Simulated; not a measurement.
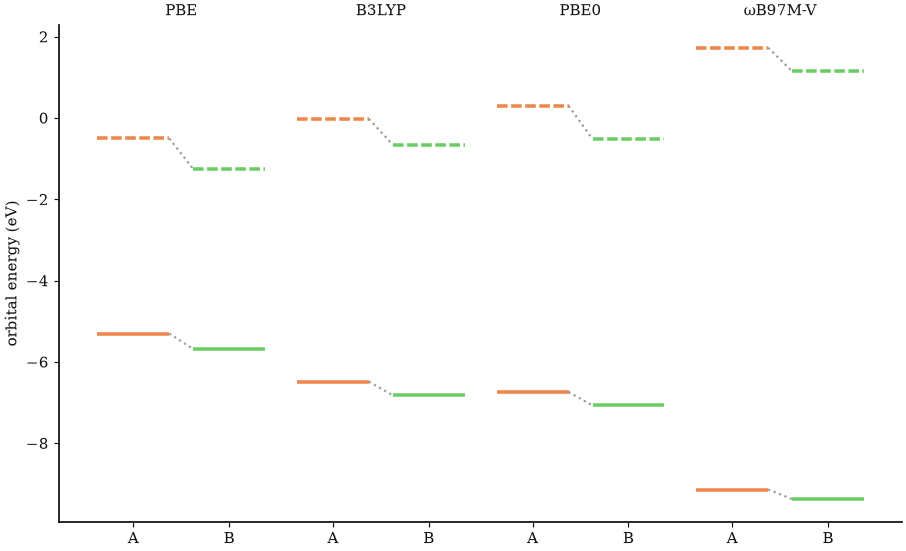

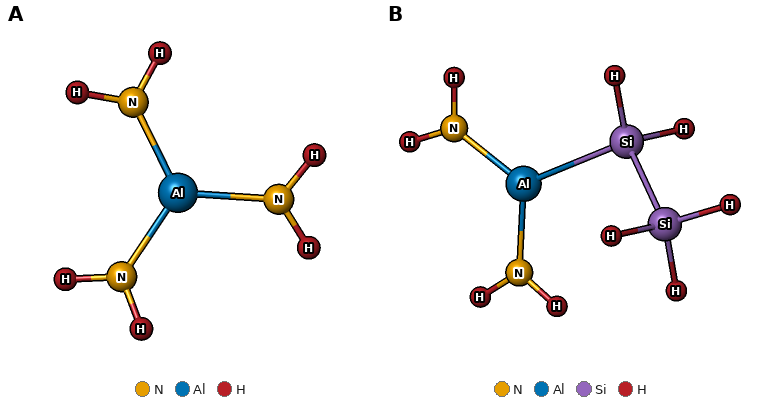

One change: A, AlN₃H₆ (SMILES [NH2][Al]([NH2])[NH2]), becomes B, AlSi₂N₂H₉ (SMILES [NH2][Al]([NH2])[SiH2][SiH3]). NH₂ on Al is replaced by Si₂H₅. HOMO (solid) and LUMO (dashed) computed in def2-TZVPP at PBE0-D4/def2-TZVP geometries, both minima by their frequencies, gas phase. Empty levels above zero depend strongly on the basis.

What does the change do to HOMO and LUMO?

PBE: the HOMO falls by 0.38 eV, the LUMO falls by 0.75 eV, and the separation goes from 4.80 to 4.43 eV. B3LYP: the HOMO falls by 0.34 eV, the LUMO falls by 0.64 eV, and the separation goes from 6.46 to 6.16 eV. PBE0: the HOMO falls by 0.33 eV, the LUMO falls by 0.81 eV, and the separation goes from 7.04 to 6.55 eV. ωB97M-V: the HOMO falls by 0.23 eV, the LUMO falls by 0.58 eV, and the separation goes from 10.87 to 10.52 eV.

Do the functionals agree on the effect?

They agree on the direction for both levels; the HOMO shift lies between −0.38 and −0.23 eV and the LUMO shift between −0.81 and −0.58 eV, while the separations themselves differ by up to 6.1 eV between functionals.

Note: one conformer of each flexible molecule.
